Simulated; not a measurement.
Run report: VF2, band-structure calculation

VF2 (P6/mmm, 3 atoms in the cell), computed with DFT PBE, scalar-relativistic, plane waves, PAW, spin-polarised.

The structure was made by a generator, so it may or may not be a known phase. Figures and captions count atoms from 1; the log counts them from 0 in places.

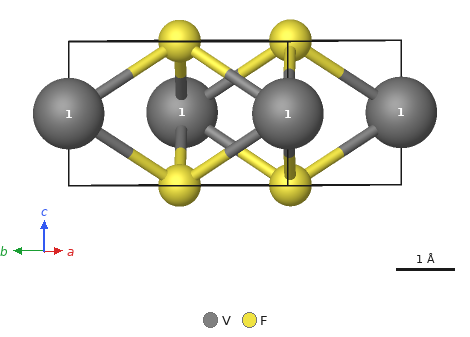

*The structure as given in the input (ball-and-stick view of the cell of the calculation, seen at an oblique angle; atoms are numbered from 1 in the order of the input).*

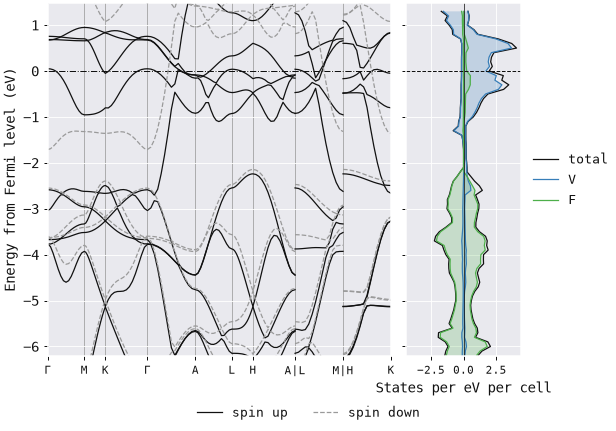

*Band structure along Γ–M–K–Γ–A–L–H–A|L–M|H–K and density of states (projected on Löwdin-orthogonalised atomic shells), with energies from the Fermi level.*

Bands cross the Fermi level: a metal at this level of theory.

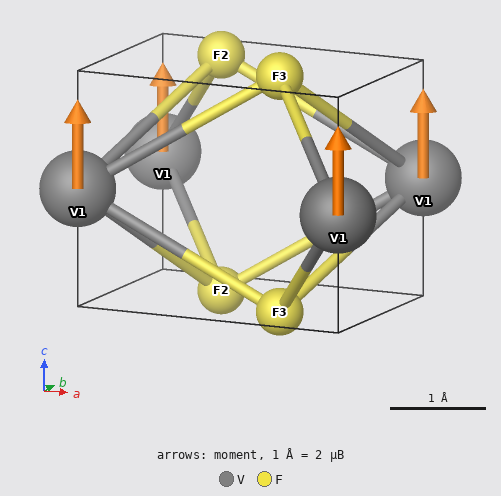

*Magnetic moments of the sites as orange arrows (ball-and-stick view of the cell of the calculation, seen slightly off an axis; atoms are numbered from 1 in the order of the input); small moments hardly show. The run is collinear, so the axis drawn is arbitrary.*

Site moments: V1 (1.89 μB). They are counted near the atoms and needn't add up to the moment of the cell.

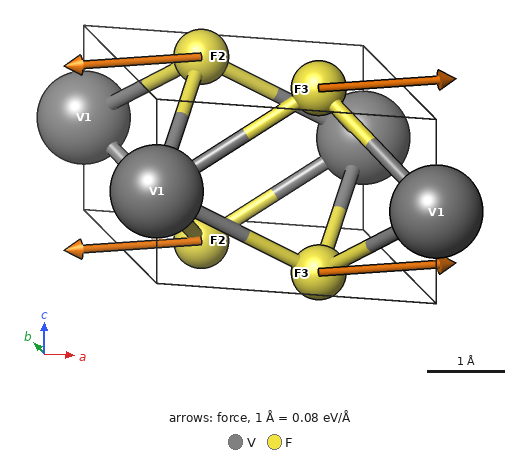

*Forces on the atoms as orange arrows (ball-and-stick view of the cell of the calculation, seen slightly off an axis; atoms are numbered from 1 in the order of the input).*

The largest act on F2, F3 (0.15 eV/Å). The geometry is not a stationary point of this energy.

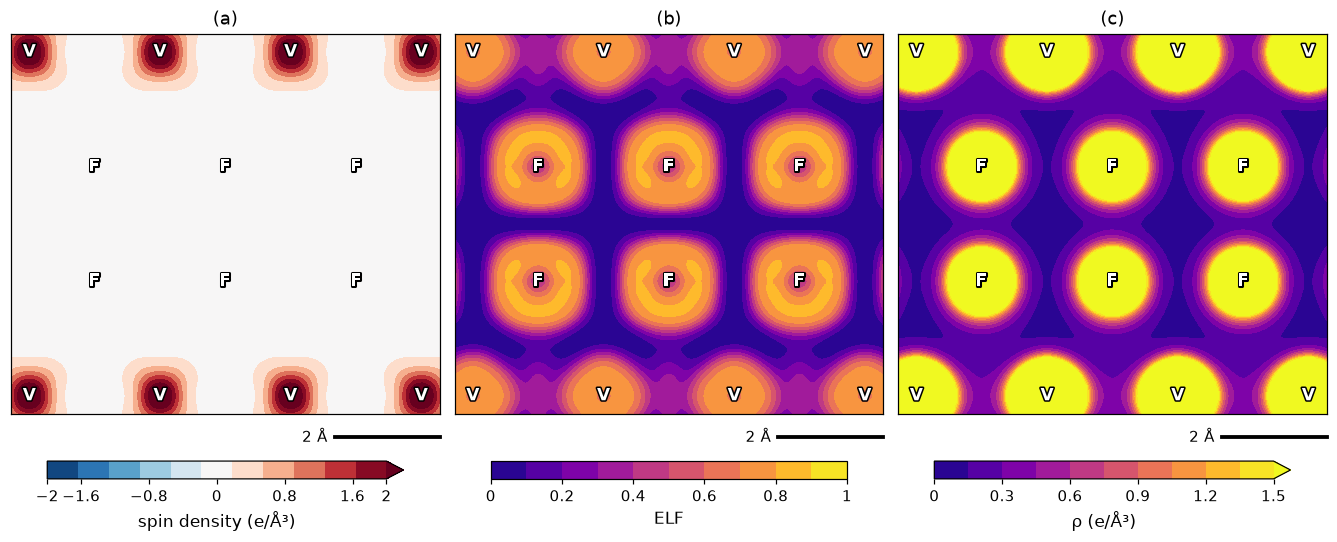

*(a) spin density (up minus down); (b) ELF; (c) valence electron density on the (110) plane of the conventional cell.*

The plane passes through V and F nuclei. V–V (2.49 Å): ρ is about 0.38 e/Å³ halfway; the ELF is about 0.35 at the midpoint (no localised pair between them). V–F (2.52 Å): the density is about 0.16 e/Å³ at the midpoint; the ELF is about 0.05 at the midpoint; a polar contact without a shared pair, in a metal. Away from the nuclei the density in this plane falls to 0.05 e/Å³ at its lowest. The strong features right at V lie inside the PAW spheres (semicore, d or f shells) and say nothing about bonding. The cell of the calculation (3 atoms) carries 2.2 μB net. Core electrons are frozen (PAW), so the fields are smoothed inside the atomic spheres.

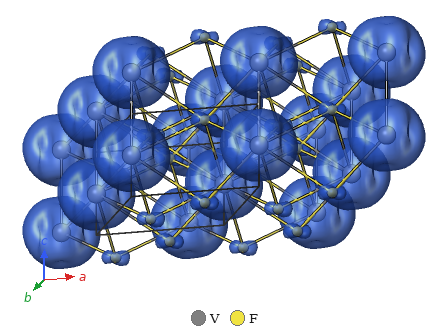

*Isosurface of the spin density at +0.08 e/Å³ (blue), seen at an oblique angle. Sticks mark near contacts. The outline is the cell set on symmetry axes.*

The cell of the calculation (3 atoms) carries 2.2 μB net.

The input that produced these results follows, with the program's output.

**The input**
```yaml
crystal:
  lattice:
    - [3.7904892297, 0.0, 0.0]
    - [-1.8952446149, 3.2826599657, 0.0]
    - [0.0, 0.0, 2.4947643113]
  atoms:
    - { symbol: V, position: [0.0, 0.0, 0.5], spin: 2.1 }
    - { symbol: F, position: [0.3333333333, 0.6666666667, 0.0] }
    - { symbol: F, position: [0.6666666667, 0.3333333333, 0.0] }
basis:
  ecutwfc: 420
kpoints:
  mp_grid: { grid: [12, 12, 18] }
  band_path:
    path:
      - [[0.0, 0.0, 0.0], [0.5, 0.0, 0.0], [0.33333333, 0.33333333, 0.0], [0.0, 0.0, 0.0], [0.0, 0.0, 0.5], [0.5, 0.0, 0.5], [0.33333333, 0.33333333, 0.5], [0.0, 0.0, 0.5]]
      - [[0.5, 0.0, 0.5], [0.5, 0.0, 0.0]]
      - [[0.33333333, 0.33333333, 0.5], [0.33333333, 0.33333333, 0.0]]
    npoints: 14
hamiltonian:
  xc: pbe
scf:
  occupations: { method: gaussian, width: 0.1 }
  n_extra_bands: 7
output:
  forces: true
  stress: true
  eigenvalues: true
  populations: true
  dos: { projected: true, de: 0.02, nscf_kmesh: { grid: [15, 15, 22] } }
  bader: true
  write_density: true
  write_potential: true
  elf: true
  volumetric_format: npy
magnetization:
  spin_polarized: true
checkpoint:
  read: start.run
  write: ck
  compress: false
  write_wavefunctions: false
  write_every: 100000
```

Launched with:
```bash
dft run input.yaml --threads 1 --pin off --max-ram 2560MiB --backend cpu --events-out ev --progress --plain --runs-dir out
```

**The program's output**
```
Warning: checkpoint.read: spin seed differs: saved 22a60e990634…, current ae608a8ba355…; the loaded state replaces the seed-built initial guess (but the starting_ns of a DFT+U solve that opens without the state's occupation matrices), so the run may converge into the producing seed's basin, or, where the symmetry group that follows from this deck's starting moments and starting_ns does not hold the saved magnetisation, lose that magnetisation at its first build. Where atoms have moved since the state was saved, this difference can also decide whether moments are moved with them. A self-consistent run of this deck without the state starts from its starting moments and, under a DFT+U term, its starting_ns
scf.n_extra_bands = 7 over 14 filled bands (N_el = 27.0): the run solves 21 bands
Engine: dft, aarch64-unknown-linux-gnu
Pseudopotentials: kind: paw
Pseudopotential: V, paw, valence charge 13, recommended cutoff 420 eV (normal), V.paw
Pseudopotential: F, paw, valence charge 7, recommended cutoff 420 eV (normal), F.paw
Functional definition: PBE
  parameter kappa = 0.804
  parameter beta = 0.06672455060314922
  exchange = pbe_x(kappa = kappa, mu = beta*pi^2/3)
  correlation = pbe_c(beta = beta)
Crystal: 3 atoms, lattice volume = 31.042 Å³
Basis set: ecut = 420 eV, 621 PW (Γ), exchange–correlation on 54×54×36 points (8 copies of the dense FFT grid, shifted against one another)
Bands: 21, of which v1, the nominal top of the filled ones, is band 14 counted from 1 (13 counted from 0)
Symmetry: 24 space group operations
Space group: P6/mmm (ITA 191), of the structure as read, at distance tolerance 3.1e-5 Å
Magnetic group: BNS 191.233 (UNI 1463), of the structure as read, at distance tolerance 3.1e-5 Å
k-points: 190 of 2592
Non-local potential: V, projectors of the file, l = 0: 3, l = 1: 2, l = 2: 3, l = 3: 1
Non-local potential: F, projectors of the file, l = 0: 2, l = 1: 2, l = 2: 1
PAW form: soft (Blöchl's): semilocal exchange-correlation on the pseudo side does not see the compensation charge
PAW one-centre angular grid: V, 590 points (default); XC on 64 Gauss nodes
PAW one-centre angular grid: F, 110 points (default); XC on 64 Gauss nodes
Initial density: read from a saved state, or passed on in memory by an earlier SCF of this step, an earlier step, the calling program or the single point that the run made first
Stability of the state it starts from, as read at its close in the collinear treatment: not read negative (Ritz values of 1 − χ₀K, real part plus size of imaginary part, from 0.77 to 2.4, by its mixing steps under the symmetry group of the SCF that read it); its run was given moments
Starting moments: Σ|m| = 2.1 μB on 1 of 3 sites; this step starts from the density that it was given
Initial wavefunctions: pseudopotential atomic-orbital guess
Functional: x = pbe(κ = 0.804, μ = 0.2195149727645171), c = pbe(β = 0.06672455060314922)
iter 1 solved again at ethr=2.11e-9 eV; its pass at ethr=3.10e-3 eV (dr2=5.69e-7 eV) is discarded
SCF iter   1: F=—  HF=-4527.271181 eV  |F-HF|=—  |Δ(HF+E_count)|=         —  Δρ=7.38e-8 (↑7.38e-8 ↓1.33e-8)  dr2=7.59e-13  dr2_m=3.75e-13  M=2.222 μB ∫|m|=2.230 μB  β_m=0.30  ethr=2.11e-9  ⟨swp⟩=3.0  Hψ=52778  notcnv=0
eigensolver tolerance schedule: the retry pair's looser diagonalisation over-reported the residual by 749602.42 of it (diagonalisation noise at 1.04 of the residual, at the tolerance the schedule requests for it); recorded, not acted on — ethr = c·dr2/N_el stays at c = 1.0e-1
preconditioner: auto → none  [metal: Δε(μ)=0.004 eV  Ē_g=14.366 eV  σ=0.100 eV  W_gap=0.02  n_scr=8 (ndim 8)  ℏωp=29.1 eV  f_vac=0.000  D(μ)=3.72/eV (n_scr^D=56)]
SCF iter   2: F=-4527.271181 eV  HF=-4527.271181 eV  |F-HF|=2.73e-12  |Δ(HF+E_count)|=  2.09e-11  Δρ=1.73e-8 (↑1.73e-8 ↓7.15e-9)  dr2=7.90e-14  dr2_m=1.57e-14  M=2.222 μB ∫|m|=2.230 μB  ethr=1.00e-12  ⟨swp⟩=6.6  Hψ=36148  notcnv=0
SCF 1 converged in 2 iterations: F = -4527.271181 eV  dr2 = 7.90e-14
  greatest PAW one-centre occupation: 0.999 electrons in one spin orbital (limit 2), on the V atom at site 0 (counted from 0), in its partial waves of l = 0
Symmetry: 8 space group operations
k-points: 430 of 2592
Initial wavefunctions: those read from a saved state, or passed on in memory by an earlier step or the calling program
iter 1 solved again at ethr=1.00e-12 eV; its pass at ethr=3.70e-6 eV (dr2=7.90e-14 eV) is discarded
SCF iter   1: F=—  HF=-4527.271181 eV  |F-HF|=—  |Δ(HF+E_count)|=         —  Δρ=1.73e-8 (↑1.73e-8 ↓7.15e-9)  dr2=7.90e-14  dr2_m=1.57e-14  M=2.222 μB ∫|m|=2.230 μB  ethr=1.00e-12  ⟨swp⟩=1.0  Hψ=94462  notcnv=0
SCF iter   2: F=—  HF=-4527.295566 eV  |F-HF|=—  |Δ(HF+E_count)|=   2.44e-2  Δρ=1.79e-3 (↑1.79e-3 ↓1.26e-3)  dr2=7.72e-4  dr2_m=3.41e-4  M=2.222 μB ∫|m|=2.224 μB  ethr=3.70e-6  ⟨swp⟩=1.0  Hψ=83095  notcnv=0
SCF iter   3: F=—  HF=-4527.295844 eV  |F-HF|=—  |Δ(HF+E_count)|=   2.78e-4  Δρ=2.81e-4 (↑2.81e-4 ↓1.37e-4)  dr2=2.62e-5  dr2_m=2.40e-6  M=2.222 μB ∫|m|=2.224 μB  ethr=3.70e-6  ⟨swp⟩=1.0  Hψ=48371  notcnv=0
SCF iter   4: F=—  HF=-4527.295835 eV  |F-HF|=—  |Δ(HF+E_count)|=   9.60e-6  Δρ=3.79e-5 (↑3.79e-5 ↓3.13e-5)  dr2=7.42e-7  dr2_m=9.15e-8  M=2.222 μB ∫|m|=2.224 μB  ethr=1.37e-7  ⟨swp⟩=1.0  Hψ=44385  notcnv=0
SCF iter   5: F=-4527.295835 eV  HF=-4527.295835 eV  |F-HF|=5.14e-9  |Δ(HF+E_count)|=   2.18e-7  Δρ=6.50e-6 (↑6.50e-6 ↓1.72e-6)  dr2=9.13e-9  dr2_m=2.83e-9  M=2.222 μB ∫|m|=2.224 μB  ethr=3.70e-10  ⟨swp⟩=1.1  Hψ=40728  notcnv=0
SCF iter   6: F=-4527.295835 eV  HF=-4527.295835 eV  |F-HF|=5.03e-9  |Δ(HF+E_count)|=  1.31e-10  Δρ=6.46e-6 (↑6.46e-6 ↓1.67e-6)  dr2=9.00e-9  dr2_m=2.82e-9  M=2.222 μB ∫|m|=2.224 μB  ethr=3.38e-11  ⟨swp⟩=1.0  Hψ=52371  notcnv=0
SCF 2 converged in 6 iterations: F = -4527.295835 eV  dr2 = 9.00e-9
iter 1 solved again at ethr=3.33e-11 eV; its pass at ethr=3.10e-3 eV (dr2=8.99e-9 eV) is discarded
SCF iter   1: F=—  HF=-4527.295835 eV  |F-HF|=—  |Δ(HF+E_count)|=         —  Δρ=6.46e-6 (↑6.46e-6 ↓1.67e-6)  dr2=8.99e-9  dr2_m=2.82e-9  M=2.222 μB ∫|m|=2.224 μB  β_m=0.30  ethr=3.33e-11  ⟨swp⟩=1.0  Hψ=73210  notcnv=0
preconditioner: auto → none  [metal: Δε(μ)=0.002 eV  Ē_g=14.347 eV  σ=0.100 eV  W_gap=0.01  n_scr=8 (ndim 8)  ℏωp=29.1 eV  f_vac=0.000  D(μ)=2.24/eV (n_scr^D=26)]
SCF iter   2: F=-4527.295835 eV  HF=-4527.295835 eV  |F-HF|=1.73e-11  |Δ(HF+E_count)|=  9.89e-10  Δρ=3.29e-6 (↑3.29e-6 ↓2.37e-6)  dr2=1.57e-9  dr2_m=1.56e-9  M=2.222 μB ∫|m|=2.224 μB  ethr=3.33e-11  ⟨swp⟩=6.4  Hψ=74752  notcnv=0
SCF 3 converged in 2 iterations: F = -4527.295835 eV  dr2 = 1.57e-9
Symmetry: 4 space group operations
k-points: 740 of 2592
iter 1 solved again at ethr=5.82e-12 eV; its pass at ethr=3.70e-6 eV (dr2=1.57e-9 eV) is discarded
SCF iter   1: F=—  HF=-4527.295835 eV  |F-HF|=—  |Δ(HF+E_count)|=         —  Δρ=3.29e-6 (↑3.29e-6 ↓2.37e-6)  dr2=1.57e-9  dr2_m=1.56e-9  M=2.222 μB ∫|m|=2.224 μB  ethr=5.82e-12  ⟨swp⟩=1.0  Hψ=162670  notcnv=0
SCF iter   2: F=-4527.295835 eV  HF=-4527.295835 eV  |F-HF|=6.86e-9  |Δ(HF+E_count)|=   2.53e-9  Δρ=3.43e-6 (↑3.43e-6 ↓1.61e-6)  dr2=7.18e-9  dr2_m=2.99e-10  M=2.222 μB ∫|m|=2.224 μB  ethr=5.82e-12  ⟨swp⟩=1.0  Hψ=133614  notcnv=0
SCF 4 converged in 2 iterations: F = -4527.295835 eV  dr2 = 7.18e-9
NSCF: frozen V_eff on 129 k-points
NSCF: frozen V_eff on 768 k-points
SCF converged after 2 iterations
Magnetization: 2.2218 μB (14.6109 up, 12.3891 down)
Absolute magnetization: 2.2243 μB (∫|ρ↑−ρ↓|, with the PAW one-centre terms)
Spin contamination: 0.0094 ħ² per cell (⟨S²⟩ above its minimum at these occupations)
Per-site moments (μB) at R_I (Å): [(1.8884127171230327, 1.02909027841125), (0.041157643641382545, 0.9027314905663324), (0.04115764364138237, 0.9027314905663324)]
Free energy (F): -4527.295835 eV
Harris-Foulkes:  -4527.295835 eV  (|F-HF|=1.73e-11)
Internal energy: -4527.284659 eV  (E = F + TS)
E sigma→0 (E₀):  -4527.290247 eV
Entropy (-TS):   -0.011176 eV (-3.725 meV/atom)
Fermi energy:    10.606255 eV
--- Per-component energies (eV) ---
  E_band       = -227.388055
  E_kinetic    = 745.280801
  E_local      = -1907.915960  (includes V_loc(G=0)·N_el)
  E_nonlocal   = 107.275427
  E_hartree    = 763.682871
  E_xc         = -287.293596
  E_vxc        = -366.208336  (∫ρ·V_xc dr)
  E_paw        = -1516.193194  (= ΣΔE_a)
  E_vpaw       = -333.189244  (= ΣTr[D̂ρ^β])
  E_aug_tail   = 0.004391  (compensation charges beyond the density's cutoff)
  E_ewald      = -2432.125400
  E_smearing   = -0.011176  (= −TS)
  E_closure    = -0.000000  (closes the sum)
  Σ components = -4527.295835   (vs F -4527.295835, Δ=0.00e0)
--- Forces (eV/Å), atoms counted from 1 ---
  atom   1  V      0.00000000    -0.00000000     0.00000000
  atom   2  F     -0.12947146    -0.07475038     0.00000000
  atom   3  F      0.12947146     0.07475038     0.00000000
  max |Σ_I F_I| component: 0.00e0 eV/Å
--- Stress (GPa, compression-positive) ---
        3.565662       4.137880       0.000000
        4.137880      -1.212350       0.000000
        0.000000       0.000000       0.932329
  P = ⅓ Tr σ = 1.0952 GPa (10.952 kbar)
--- Band table (eV; the first three rows and the last of 860) ---
  k-point 0 ↑: bands = ["-55.0755", "-28.9545", "-28.9505", "-28.3326", "-13.9339", "-11.7934", "3.6806", "3.7414", "6.8326", "6.8427", "6.9335", "7.5677", "8.0199", "10.6557", "11.2803", "11.2921", "11.3622", "12.0858", "21.6009", "21.6031", "26.5668"]
  k-point 1 ↑: bands = ["-55.0718", "-28.9517", "-28.9476", "-28.3588", "-13.9134", "-11.7804", "3.7119", "3.7714", "6.7398", "6.8175", "6.8274", "7.6992", "7.9476", "10.6347", "11.2408", "11.2523", "11.3419", "12.2371", "21.7008", "21.7028", "26.5242"]
  k-point 2 ↑: bands = ["-55.0609", "-28.9434", "-28.9393", "-28.4338", "-13.8536", "-11.7427", "3.8041", "3.8599", "6.2515", "6.7724", "6.7818", "7.7431", "8.0643", "10.5722", "11.1343", "11.1450", "11.2819", "12.6306", "21.9873", "21.9889", "26.3586"]
  k-point 429 ↓: bands = ["-52.9013", "-27.3667", "-26.7418", "-26.7393", "-12.5990", "-11.9410", "3.9877", "4.1632", "4.6672", "5.1468", "7.0408", "8.1362", "11.4187", "11.8952", "12.1209", "13.2558", "13.3276", "19.2041", "20.8611", "21.7533", "22.5302"]
--- Löwdin populations: 3 sites ---
  site symbol       q [e]    m [muB]
     0      V     11.7917     2.1192
     1      F      7.5545     0.0448
     2      F      7.5545     0.0448
  spilling = 0.003678 (of n_electrons = 27.000000)
--- Bader charges: 3 sites ---
  site symbol  charge [e]  shift [e]    m [muB]
     0      V      1.5073     0.0013     2.0585
     1      F     -0.7536     0.0007     0.0817
     2      F     -0.7536     0.0007     0.0817
  estimated error of the sums over rays = 1.8e-4 e
```

**File populations.tsv**
```
# site	symbol	l	j	q_up	q_dn
# orbitals = lowdin
# n_electrons = 27.000000
# spilling = 0.003678
0	V	0_3S	-	0.995809	0.995927
0	V	0_4S	-	0.196167	0.177955
0	V	1_3P	-	2.996012	2.993699
0	V	2_3D	-	2.767446	0.668700
1	F	0_2S	-	0.977448	0.968388
1	F	1_2P	-	2.822178	2.786476
2	F	0_2S	-	0.977448	0.968388
2	F	1_2P	-	2.822178	2.786476
```

**Key numbers**

```csv
quantity,value
outcome,converged
space group (tolerance 0.01 Å),P6/mmm (191)
electrons treated,27
free energy,−4527.2958 eV
Fermi energy,10.606 eV
gap on the k-point mesh,none (metallic)
net moment of the cell,2.22 μB
integrated absolute moment,2.22 μB
pressure,1.10 GPa
largest force (length of the vector),0.150 eV/Å
hardware,"1 thread of Arm Neoverse V1, 24 GiB of memory available, shared host"
wall time,4.3 min
peak memory,1.6 GiB
```

Notes on the run: the search outside the symmetry group is no proof of a minimum; the state was not tested for a lower one.
